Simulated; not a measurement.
# Single-point calculation, with input and output: Na₂BrF

- system: Na₂BrF (R-3m, 4 atoms in the cell)
- method: DFT, r2SCAN, plane waves, PAW, no spin polarisation

The structure was built on a prototype by a generator; it need not be a known phase. Some settings of this run were made unusual or wrong on purpose. The geometry comes from this level: r2SCAN.

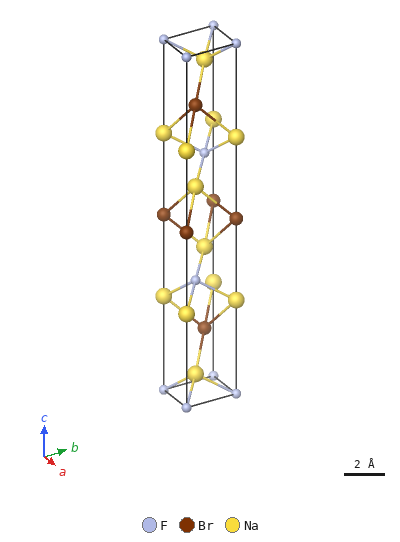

Fig. 1: The structure as given in the input (ball-and-stick view of the cell 3 times as large as that of the calculation, set on its symmetry axes, seen slightly off an axis).

What the run reported:

- outcome: converged
- space group (tolerance 0.01 Å): R-3m (166)
- electrons treated: 32
- free energy: −6585.9389 eV
- Fermi energy: 2.559 eV
- gap on the k-point mesh: 3.80 eV
- hardware: 4 threads of Arm Neoverse V1, 24 GiB of memory available, shared host
- wall time: 6.6 s (CPU time 23 s)
- peak memory: 0.5 GiB

Some settings of this run were drawn to be unusual or wrong. It converged; results that depend on the unusual settings are not reference values.

The input:
```yaml
crystal:
  lattice:
    - [1.8798687392, 1.0853427225, 6.1277263295]
    - [-1.8798687392, 1.0853427225, 6.1277263295]
    - [0.0, -2.1706854453, 6.1277263294]
  atoms:
    - { symbol: F, position: [1.0, 0.0, 0.0] }
    - { symbol: Br, position: [0.5, 0.5, 0.5] }
    - { symbol: Na, position: [0.267339086, 0.267339086, 0.267339086] }
    - { symbol: Na, position: [0.732660914, 0.732660914, 0.732660914] }
kpoints:
  mp_grid: { grid: [4, 4, 4] }
hamiltonian:
  xc: r2scan
scf:
  occupations: { method: fixed }
output:
  optics:
    e_range: [2, 20]
    de: 0.1
    sigma: 5
    scissors: 0.6
    scheme: gaussian
    bands: scf
```

Command:
```bash
dft run input.yaml --threads 4 --pin off --max-ram 3686MiB --backend cpu --events-out ev --progress --plain --runs-dir out
```

The program's output:
```
basis.fft_grid_basis auto: the FFT boxes are laid along the combinations [[1, 0, -1], [0, 1, -1], [0, 0, 1]] of the cell's own vectors, 3.760, 3.760 and 6.501 Å long. The dense box has 30×30×48 points. Along the cell's own vectors, as sized, it would have 48×48×48, 2.56 times as many. Of the 12 symmetry operations that the crystal satisfies within crystal.symmetry.tolerance (time reversal apart; of a slab, those that keep its plane) the dense box along the cell's own vectors carries 12, and the one as laid loses 8 of those. basis.fft_grid_basis: typed keeps the cell's own vectors: state it where this run's energies or levels are differenced outside the engine with another run's, or held beside a run that keeps those vectors.
Engine: dft, aarch64-unknown-linux-gnu
Pseudopotentials: kind: paw
Pseudopotential: F, paw, valence charge 7, recommended cutoff 500 eV (meta_gga), F.paw
Pseudopotential: Br, paw, valence charge 7, recommended cutoff 500 eV (meta_gga), Br.paw
Pseudopotential: Na, paw, valence charge 9, recommended cutoff 500 eV (meta_gga), Na.paw
Functional definition: r2SCAN
  parameter k0 = 0.174
  parameter k1 = 0.065
  parameter a1 = 4.9479
  exchange = r2scan_x(k0 = k0, k1 = k1, a1 = a1)
  correlation = r2scan_c
Crystal: 4 atoms, lattice volume = 75.014 Å³
Basis set: ecut = 500 eV, 1901 PW (Γ), FFT grids on a1−a3, a2−a3, a3, exchange–correlation on 120×120×192 points (64 copies of the dense FFT grid, shifted against one another)
Bands: 20, of which v1, the nominal top of the filled ones, is band 16 counted from 1 (15 counted from 0)
Symmetry: 12 space group operations
Space group: R-3m (ITA 166), of the structure as read, at distance tolerance 4.2e-5 Å
k-points: 13 of 64
Non-local potential: F, projectors of the file, l = 0: 2, l = 1: 2, l = 2: 1
Non-local potential: Br, projectors of the file, l = 0: 2, l = 1: 2, l = 2: 2
Non-local potential: Na, projectors of the file, l = 0: 3, l = 1: 2, l = 2: 1
PAW form: soft (Blöchl's): semilocal exchange-correlation on the pseudo side does not see the compensation charge
PAW frozen core: F, regenerated for the run's functional (the file was generated under x = pbe(κ = 0.804, μ = 0.2195149727645171), c = pbe(β = 0.06672455060314922))
PAW frozen core: Br, regenerated for the run's functional (the file was generated under x = pbe(κ = 0.804, μ = 0.2195149727645171), c = pbe(β = 0.06672455060314922))
PAW frozen core: Na, regenerated for the run's functional (the file was generated under x = pbe(κ = 0.804, μ = 0.2195149727645171), c = pbe(β = 0.06672455060314922))
PAW one-centre angular grid: F, 302 points (default); XC on 160 Gauss nodes
PAW one-centre angular grid: Br, 302 points (default); XC on 160 Gauss nodes
PAW one-centre angular grid: Na, 302 points (default); XC on 339 of its mesh's 2595 points in the sphere
Initial density: superposition of atomic densities (neutral atoms: chi_scale 0, normalization atom), corrected by the library's trained network
Initial wavefunctions: pseudopotential atomic-orbital guess
Functional: x = r2scan, c = r2scan; τ floored in thin density (d = 2e-4 eV/Å³)
SCF iter   1: F=—  HF=-6585.897243 eV  |F-HF|=—  |Δ(HF+E_count)|=         —  Δρ=7.71e-3  dr2=2.88e-2  dr2_τ=2.68e-2  ethr=1.77e-3  ⟨swp⟩=5.3  Hψ=1130  notcnv=0  defer=26
preconditioner: auto → Resta (q_TF=auto, 2.367 Å⁻¹)  ε∞=2.7  [insulator: Δε(μ)=3.894 eV  Ē_g=12.456 eV  n_scr=22 (ndim 8)  ℏωp=16.0 eV  f_vac=0.048  ε∞_Penn≈2.7]
SCF iter   2: F=—  HF=-6585.938581 eV  |F-HF|=—  |Δ(HF+E_count)|=   4.13e-2  Δρ=2.69e-3  dr2=2.79e-3  dr2_τ=7.65e-4  ethr=9.01e-5  ⟨swp⟩=3.0  Hψ=615  notcnv=0  defer=26
SCF iter   3: F=—  HF=-6585.938903 eV  |F-HF|=—  |Δ(HF+E_count)|=   3.22e-4  Δρ=8.66e-4  dr2=5.06e-4  dr2_τ=6.01e-5  ethr=8.73e-6  ⟨swp⟩=2.0  Hψ=454  notcnv=0  defer=26
SCF iter   4: F=—  HF=-6585.938922 eV  |F-HF|=—  |Δ(HF+E_count)|=   1.83e-5  Δρ=3.96e-4  dr2=5.42e-5  dr2_τ=8.70e-6  ethr=1.58e-6  ⟨swp⟩=2.0  Hψ=360  notcnv=0  defer=25
SCF iter   5: F=—  HF=-6585.938925 eV  |F-HF|=—  |Δ(HF+E_count)|=   3.56e-6  Δρ=5.88e-5  dr2=1.94e-6  dr2_τ=2.67e-7  ethr=1.69e-7  ⟨swp⟩=2.1  Hψ=345  notcnv=0  defer=3
SCF iter   6: F=—  HF=-6585.938927 eV  |F-HF|=—  |Δ(HF+E_count)|=   1.93e-6  Δρ=8.60e-6  dr2=5.19e-8  dr2_τ=5.86e-9  ethr=6.05e-9  ⟨swp⟩=2.9  Hψ=473  notcnv=0
SCF iter   7: F=—  HF=-6585.938927 eV  |F-HF|=—  |Δ(HF+E_count)|=   2.52e-8  Δρ=2.22e-6  dr2=7.88e-9  dr2_τ=2.41e-10  ethr=1.62e-10  ⟨swp⟩=3.0  Hψ=468  notcnv=0
SCF iter   8: F=—  HF=-6585.938927 eV  |F-HF|=—  |Δ(HF+E_count)|=  2.27e-11  Δρ=7.73e-7  dr2=3.39e-10  dr2_τ=3.41e-11  ethr=2.46e-11  ⟨swp⟩=3.0  Hψ=468  notcnv=0
SCF iter   9: F=—  HF=-6585.938927 eV  |F-HF|=—  |Δ(HF+E_count)|=  2.10e-10  Δρ=1.74e-7  dr2=1.99e-11  dr2_τ=1.01e-12  ethr=1.06e-12  ⟨swp⟩=2.1  Hψ=368  notcnv=0
SCF iter  10: F=-6585.938927 eV  HF=-6585.938927 eV  |F-HF|=3.64e-12  |Δ(HF+E_count)|=  3.64e-12  Δρ=1.14e-8  dr2=8.72e-14  dr2_τ=1.79e-14  ethr=1.00e-12  ⟨swp⟩=4.4  Hψ=839  notcnv=0
SCF 1 converged in 10 iterations: F = -6585.938927 eV  dr2 = 8.72e-14
  greatest PAW one-centre occupation: 1.000 electrons in one spin orbital (limit 2), on the Na atom at site 3 (counted from 0), in its partial waves of l = 0
```

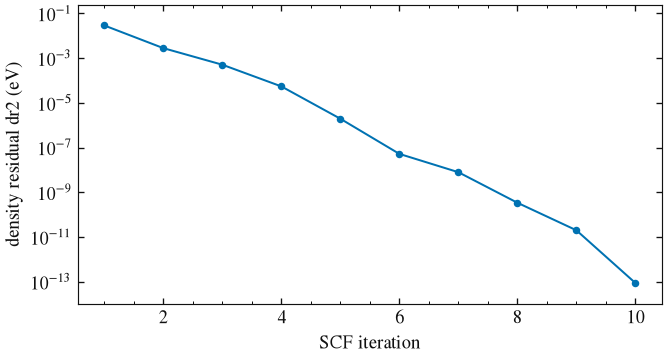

Fig. 2: Convergence of the self-consistent field: density residual dr2 against the SCF iteration. The residual falls at every step.

```
Optics k sum: 0 of 13 k-points
Optics k sum: 1 of 13 k-points
Optics k sum: 2 of 13 k-points
Optics k sum: 3 of 13 k-points
Optics k sum: 4 of 13 k-points
Optics k sum: 5 of 13 k-points
Optics k sum: 6 of 13 k-points
Optics k sum: 7 of 13 k-points
Optics k sum: 8 of 13 k-points
Optics k sum: 9 of 13 k-points
Optics k sum: 10 of 13 k-points
Optics k sum: 11 of 13 k-points
Optics k sum: 12 of 13 k-points
Optics k sum: 13 of 13 k-points
Optics k sum: 0 of 13 k-points
Optics k sum: 1 of 13 k-points
Optics k sum: 2 of 13 k-points
Optics k sum: 3 of 13 k-points
Optics k sum: 4 of 13 k-points
Optics k sum: 5 of 13 k-points
Optics k sum: 6 of 13 k-points
Optics k sum: 7 of 13 k-points
Optics k sum: 8 of 13 k-points
Optics k sum: 9 of 13 k-points
Optics k sum: 10 of 13 k-points
Optics k sum: 11 of 13 k-points
Optics k sum: 12 of 13 k-points
Optics k sum: 13 of 13 k-points
NSCF: frozen V_eff on 1 k-points
NSCF: frozen V_eff on 1 k-points
NSCF: frozen V_eff on 1 k-points
SCF converged after 10 iterations
Free energy (F): -6585.938927 eV
Harris-Foulkes:  -6585.938927 eV  (|F-HF|=3.64e-12)
Internal energy: -6585.938927 eV  (E = F + TS)
E sigma→0 (E₀):  -6585.938927 eV
Fermi energy:    2.559476 eV
--- Per-component energies (eV) ---
  E_band       = -501.403229
  E_kinetic    = 586.687017
  E_local      = -3424.693498  (includes V_loc(G=0)·N_el)
  E_nonlocal   = 374.680651
  E_hartree    = 1233.868102
  E_xc         = -406.218155
  E_vxc        = -345.294070  (∫ρ·V_xc dr)
  E_paw        = -3008.248563  (= ΣΔE_a)
  E_vpaw       = -185.229157  (= ΣTr[D̂ρ^β])
  E_aug_tail   = 0.001017  (compensation charges beyond the density's cutoff)
  E_vtau       = 24.708603  (kinetic-family band-sum trace: ∫τ·v_τ [+ j·A + Jᵃ·Aᵃ] dr)
  E_ewald      = -1941.773378
  E_core_change = -0.242120  (= ΣΔE_core)
  E_smearing   = -0.000000  (= −TS)
  E_closure    = -0.000000  (closes the sum)
  Σ components = -6585.938927   (vs F -6585.938927, Δ=0.00e0)
--- Band table (eV; the first three rows and the last of 13) ---
  k-point 0: bands = ["-49.8285", "-49.8228", "-20.4932", "-20.2319", "-20.2319", "-20.2315", "-20.2195", "-20.2195", "-19.8562", "-11.3406", "-0.9950", "-0.4202", "-0.4202", "0.9295", "2.5595", "2.5595", "6.3601", "10.1441", "13.2296", "14.0986"]
  k-point 1: bands = ["-49.8272", "-49.8230", "-20.5054", "-20.2618", "-20.2437", "-20.2382", "-20.2270", "-20.2202", "-19.7977", "-11.1274", "-0.7506", "-0.6977", "-0.4709", "0.9210", "1.0021", "2.2257", "7.7094", "11.2625", "11.9310", "13.1378"]
  k-point 2: bands = ["-49.8254", "-49.8236", "-20.5278", "-20.2757", "-20.2437", "-20.2401", "-20.2397", "-20.2215", "-19.7556", "-10.8930", "-1.0073", "-0.5205", "-0.4264", "-0.1644", "0.9537", "1.9300", "9.7177", "10.4247", "11.0550", "11.2802"]
  k-point 12: bands = ["-49.8284", "-49.8229", "-20.4875", "-20.2433", "-20.2318", "-20.2318", "-20.2196", "-20.2196", "-19.8499", "-11.3429", "-0.5441", "-0.4170", "-0.4170", "0.1842", "2.5505", "2.5505", "7.9970", "9.2772", "11.2690", "14.1552"]
```
